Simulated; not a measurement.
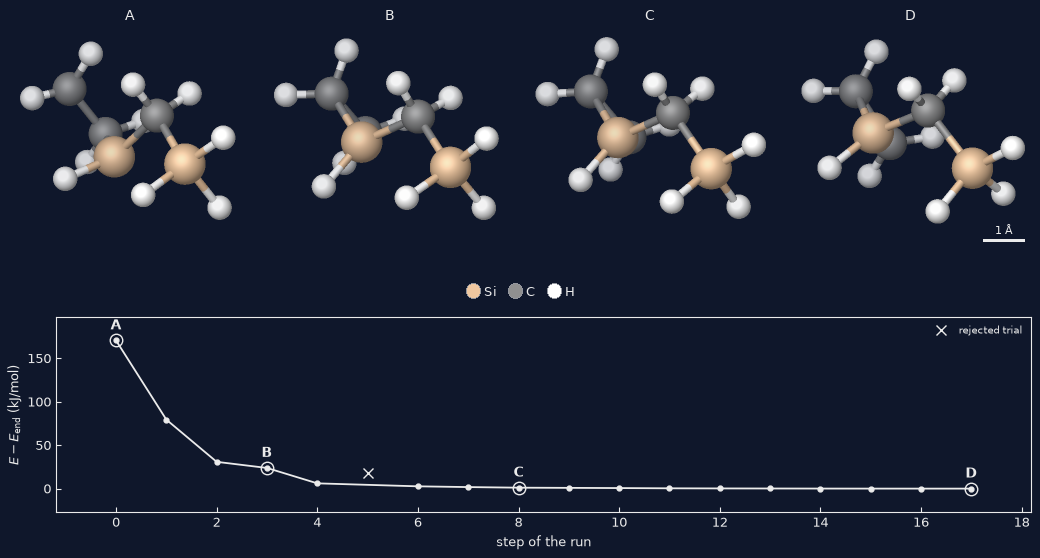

Frames of a relaxation of C3H10Si2 (coarse preliminary run), marked on the history of the run. Style: ball-and-stick. Shown from a free direction.

The start comes from a force field.

Computed with RKS PBE-D4/def2-SVP. Settings: force threshold 0.03 eV/Å; at most 200 steps.

### Describe the path.

A Si atom moves most after the best rigid fit: 0.85 Å. By element the largest moves are Si 0.85 Å, H 0.72 Å, C 0.43 Å. Among the contacts that change: C–Si 2.282 → 1.874 Å, C–H 0.976 → 1.104 Å, C–Si 1.764 → 1.873 Å, C–Si 1.807 → 1.896 Å. New bonds form: C–Si (2.28 → 1.87 Å). Bond angles that change, for instance: Si–C–C 87.9° → 65.5°, H–C–H 120.9° → 112.2°, Si–C–Si 105.4° → 114.0°. The energy falls by 170.6 kJ/mol in 16 accepted moves (17 points after the start). Largest force component: 6.3 eV/Å at the start, 0.013 eV/Å at the end. The line search rejected the trial step at point 5 of the run, counted from 0. The run took 31 s on 4 threads of Arm Neoverse V1, on a shared host. From step 0 to 3: a Si atom moves most (0.49 Å), energy −146.8 kJ/mol. From step 3 to 8: an H atom moves most (0.36 Å), energy −22.7 kJ/mol. From step 8 to 17: an H atom moves most (0.48 Å), energy −1.09 kJ/mol.

```
step  E − E(0), kJ/mol  largest force component, eV/Å      note
   0              0.00                         6.3344          
   1            -91.15                         1.6858          
   2           -139.72                         0.8377          
   3           -146.78                         3.1808          
   4           -164.49                         0.3043          
   5           -152.54                         0.8287  rejected
   6           -167.92                         0.1334          
   7           -168.79                         0.0441          
   8           -169.47                         0.0728          
   9           -169.70                         0.1060          
  10           -169.92                         0.0899          
  11           -170.20                         0.0393          
  12           -170.34                         0.0862          
  13           -170.42                         0.0513          
  14           -170.50                         0.0571          
  15           -170.54                         0.0225          
  16           -170.55                         0.0371          
  17           -170.56                         0.0129
```
